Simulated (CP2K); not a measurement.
# P2H4 (diphosphine) at PBE/aug-cc-pVDZ

What is the vertical ionisation energy of P2H4 (diphosphine) at PBE/aug-cc-pVDZ? 

The calculation is run with CP2K 2026.2.

3 further runs of the same task are left out: 2 that didn't finish, 1 set aside as unsound or not needed.

### 1 The molecule

The species is P2H4 (6 atoms), meant as a singlet with charge 0. As SMILES, `PP`. Geometry: relaxed at PBE0-D4/def2-TZVP. This is one conformer, not always the lowest.

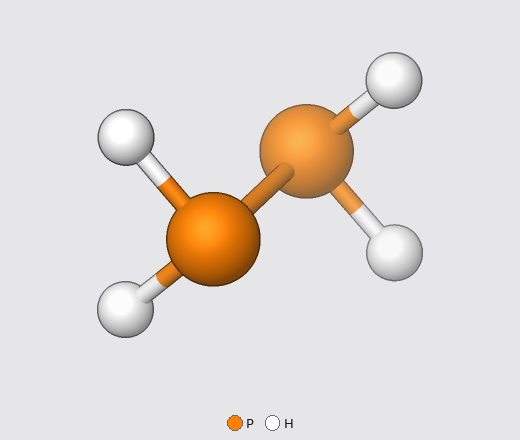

The structure, seen from a chosen angle (phosphorus orange, hydrogen white).

### 2 A single-point energy at PBE/aug-cc-pVDZ

Contents of qs.inp:

```
&GLOBAL
    PROJECT qs
    RUN_TYPE ENERGY
    PRINT_LEVEL MEDIUM
&END GLOBAL

&FORCE_EVAL
    METHOD QUICKSTEP
    &DFT
        BASIS_SET_FILE_NAME ./aug_cc_pvdz.basis
        POTENTIAL_FILE_NAME POTENTIAL
        &QS
            METHOD GAPW
            EPS_DEFAULT 1.0E-10
        &END QS
        &MGRID
            CUTOFF 280
            REL_CUTOFF 50
            NGRIDS 4
        &END MGRID
        &POISSON
            PERIODIC NONE
            POISSON_SOLVER MULTIPOLE
        &END POISSON
        &SCF
            SCF_GUESS ATOMIC
            EPS_SCF 1.0E-06
            MAX_SCF 40
            &OT
                MINIMIZER CG
                PRECONDITIONER FULL_SINGLE_INVERSE
                LINESEARCH 3PNT
            &END OT
            &OUTER_SCF
                EPS_SCF 1.0E-06
                MAX_SCF 10
            &END OUTER_SCF
        &END SCF
        &XC
            &XC_FUNCTIONAL
                &GGA_X_PBE
                &END GGA_X_PBE
                &GGA_C_PBE
                &END GGA_C_PBE
            &END XC_FUNCTIONAL
        &END XC
        &PRINT
            &MOMENTS
                PERIODIC F
                REFERENCE COM
                MAX_MOMENT 1
            &END MOMENTS
            &MO_CUBES
                NLUMO 5
                NHOMO -1
                WRITE_CUBE F
            &END MO_CUBES
            &LOWDIN ON
            &END LOWDIN
            &HIRSHFELD OFF
            &END HIRSHFELD
            &MO_MOLDEN ON
                NDIGITS 8
                NLUMO 5
            &END MO_MOLDEN
        &END PRINT
    &END DFT
    &SUBSYS
        &CELL
            ABC 9.7 11.6 10.8
            PERIODIC NONE
        &END CELL
        &COORD
            P      5.217950     4.749700     5.316650
            P      4.487650     6.847600     5.477050
            H      4.355850     4.276900     6.343950
            H      4.280750     4.405600     4.304050
            H      5.355650     7.323100     4.456050
            H      5.419250     7.188100     6.495950
        &END COORD
        &KIND P
            BASIS_SET aug-cc-pVDZ
            POTENTIAL ALL
            LEBEDEV_GRID 194
            RADIAL_GRID 100
        &END KIND
        &KIND H
            BASIS_SET aug-cc-pVDZ
            POTENTIAL ALL
            LEBEDEV_GRID 194
            RADIAL_GRID 100
        &END KIND
    &END SUBSYS
&END FORCE_EVAL
```

The run is started by

```bash
$ OMP_NUM_THREADS=1 cp2k.psmp qs.inp > qs.out
```

Output:

```text
CP2K| version string:                                       CP2K version 2026.2
[...]
 GLOBAL| Method name                                                        CP2K
[...]
 GLOBAL| Run type                                                         ENERGY
[...]
 DFT| Spin restricted Kohn-Sham (RKS) calculation                            RKS
 DFT| Multiplicity                                                             1
[...]
 DFT| Charge                                                                   0
[...]
 FUNCTIONAL| GGA_X_PBE:
[...]
 FUNCTIONAL| GGA_C_PBE:
[...]
 QS| Method:                                                                GAPW
[...]
 QS| Density cutoff [a.u.]:                                                140.0
[...]
 QS| Relative density cutoff [a.u.]:                                        25.0
[...]
                             - Atoms:                                          6
[...]
                             - Spherical basis functions:                     90
[...]
 Number of electrons:                                                         34
[...]
     1 OT CG       0.64E-01    1.1     1.06474933      -599.8283958855 -6.00E+02
[...]
     5 OT CG       0.10E-02    1.1     0.00000048      -684.7720740800 -2.73E-12
  *** SCF run converged in     5 steps ***
[...]
  Overlap energy of the core charge distribution:               0.00000032606270
  Self energy of the core charge distribution:               -300.85737559883847
  Core Hamiltonian energy:                                   -385.49935797467180
  Hartree energy:                                              79.69593425964997
  Exchange-correlation energy:                                -10.82387205479369
[...]
                     Mulliken Population Analysis
 #  Atom  Element  Kind  Atomic population                           Net charge
       1     P        1         15.827982                             -0.827982
       2     P        1         15.828218                             -0.828218
       3     H        2          0.585861                              0.414139
       4     H        2          0.586157                              0.413843
       5     H        2          0.586058                              0.413942
       6     H        2          0.585725                              0.414275
 # Total charge                             34.000000                 -0.000000
[...]
  Dipole moment [Debye]
    X=  0.2271201E-03 Y= -0.1554146E-03 Z=  0.3478522E-02  Total=      0.0034894
[...]
 HOMO - LUMO gap [eV] :    4.680411
 ENERGY| Total FORCE_EVAL ( QS ) energy [hartree]           -684.772074079953427
[...]
```

It took 7.7 min on 1 thread of Arm Neoverse V2, shared host; peak memory 0.67 GiB.

### 3 The doublet cation at the same level

Contents of calc.inp:

```
&GLOBAL
  PROJECT calc
  RUN_TYPE ENERGY
  PRINT_LEVEL MEDIUM
&END GLOBAL

&FORCE_EVAL
  METHOD QS
  &DFT
    BASIS_SET_FILE_NAME ./aug_cc_pvdz.basis
    POTENTIAL_FILE_NAME POTENTIAL
    CHARGE 1
    MULTIPLICITY 2
    UKS T
    &QS
      METHOD GAPW
      EPS_DEFAULT 1.0E-10
    &END QS
    &MGRID
      CUTOFF 280
      REL_CUTOFF 50
      NGRIDS 4
    &END MGRID
    ! isolated system
    &POISSON
      PERIODIC NONE
      POISSON_SOLVER MULTIPOLE
    &END POISSON
    &SCF
      SCF_GUESS ATOMIC
      EPS_SCF 1.0E-06
      MAX_SCF 40
      &OT
        MINIMIZER CG
        PRECONDITIONER FULL_SINGLE_INVERSE
        LINESEARCH 3PNT
      &END OT
      &OUTER_SCF
        EPS_SCF 1.0E-06
        MAX_SCF 10
      &END OUTER_SCF
    &END SCF
    &XC
      &XC_FUNCTIONAL
        &GGA_X_PBE
        &END GGA_X_PBE
        &GGA_C_PBE
        &END GGA_C_PBE
      &END XC_FUNCTIONAL
    &END XC
    &PRINT
      &MOMENTS
        PERIODIC F
        REFERENCE COM
        MAX_MOMENT 1
      &END MOMENTS
      &MO_CUBES
        NLUMO 3
        NHOMO -1
        WRITE_CUBE F
      &END MO_CUBES
      &LOWDIN ON
      &END LOWDIN
      &HIRSHFELD OFF
      &END HIRSHFELD
    &END PRINT
  &END DFT
  ! structure
  &SUBSYS
    &CELL
      ABC 9.7 11.6 10.8
      PERIODIC NONE
    &END CELL
    &COORD
      P      5.217950     4.749700     5.316650
      P      4.487650     6.847600     5.477050
      H      4.355850     4.276900     6.343950
      H      4.280750     4.405600     4.304050
      H      5.355650     7.323100     4.456050
      H      5.419250     7.188100     6.495950
    &END COORD
    &KIND P
      BASIS_SET aug-cc-pVDZ
      POTENTIAL ALL
      LEBEDEV_GRID 194
      RADIAL_GRID 100
    &END KIND
    &KIND H
      BASIS_SET aug-cc-pVDZ
      POTENTIAL ALL
      LEBEDEV_GRID 194
      RADIAL_GRID 100
    &END KIND
  &END SUBSYS
&END FORCE_EVAL
```

The run is started by

```bash
$ OMP_NUM_THREADS=1 cp2k.psmp calc.inp > calc.out
```

Output:

```text
CP2K| version string:                                       CP2K version 2026.2
[...]
 GLOBAL| Method name                                                        CP2K
[...]
 GLOBAL| Run type                                                         ENERGY
[...]
 DFT| Spin unrestricted (spin-polarized) Kohn-Sham calculation               UKS
 DFT| Multiplicity                                                             2
[...]
 DFT| Charge                                                                   1
[...]
 FUNCTIONAL| GGA_X_PBE:
[...]
 FUNCTIONAL| GGA_C_PBE:
[...]
 QS| Method:                                                                GAPW
[...]
 QS| Density cutoff [a.u.]:                                                140.0
[...]
 QS| Relative density cutoff [a.u.]:                                        25.0
[...]
                             - Atoms:                                          6
[...]
                             - Spherical basis functions:                     90
[...]
 Number of electrons:                                                         17
[...]
     1 OT CG       0.64E-01    1.9     0.54771114      -595.5242485949 -5.96E+02
[...]
    32 OT CG       0.23E-02    2.0     0.00000088      -684.4449240237 -9.21E-12
  *** SCF run converged in    32 steps ***
[...]
  Overlap energy of the core charge distribution:               0.00000032606270
  Self energy of the core charge distribution:               -300.85737559883847
  Core Hamiltonian energy:                                   -385.76846916477427
  Hartree energy:                                              80.04955806084332
  Exchange-correlation energy:                                -10.54263564420295
[...]
                     Mulliken Population Analysis
 #  Atom  Element  Kind  Atomic population (alpha,beta) Net charge  Spin moment
       1     P        1         8.024185     7.554148    -0.578333     0.470036
       2     P        1         8.024268     7.554278    -0.578546     0.469990
       3     H        2         0.237679     0.223015     0.539307     0.014664
       4     H        2         0.238153     0.222827     0.539020     0.015326
       5     H        2         0.238093     0.222778     0.539129     0.015315
       6     H        2         0.237623     0.222954     0.539423     0.014669
 # Total charge and spin       17.000000    16.000000     1.000000     1.000000
[...]
  Dipole moment [Debye]
    X=  0.1492791E-03 Y= -0.7756168E-04 Z=  0.3171419E-02  Total=      0.0031759
[...]
 HOMO - LUMO gap [eV] :    2.291206
 ENERGY| Total FORCE_EVAL ( QS ) energy [hartree]           -684.444924023728618
[...]
```

Run time: 16 min. Hardware: 1 thread of Arm Neoverse V2, shared host; peak memory 0.84 GiB.

### 4 Results

At PBE/aug-cc-pVDZ:

```
                                          quantity          value
                        singlet P2H4: total energy  -684.77207 Eh
                       singlet P2H4: dipole moment         0.00 D
                         singlet P2H4: HOMO energy       -5.81 eV
                         singlet P2H4: LUMO energy       -1.13 eV
                       singlet P2H4: HOMO–LUMO gap        4.68 eV
                      doublet cation: total energy  -684.44492 Eh
doublet cation: HOMO energy (highest over α and β)      -13.15 eV
 doublet cation: LUMO energy (lowest over α and β)      -11.98 eV
                              doublet cation: ⟨S²⟩          0.756
vertical ionisation energy (to the doublet cation)       8.902 eV
```

In words: The vertical ionisation energy comes to 8.90 eV (859 kJ/mol). −ε(HOMO) before ionisation, 5.81 eV, is 3.09 eV below this ionisation energy.
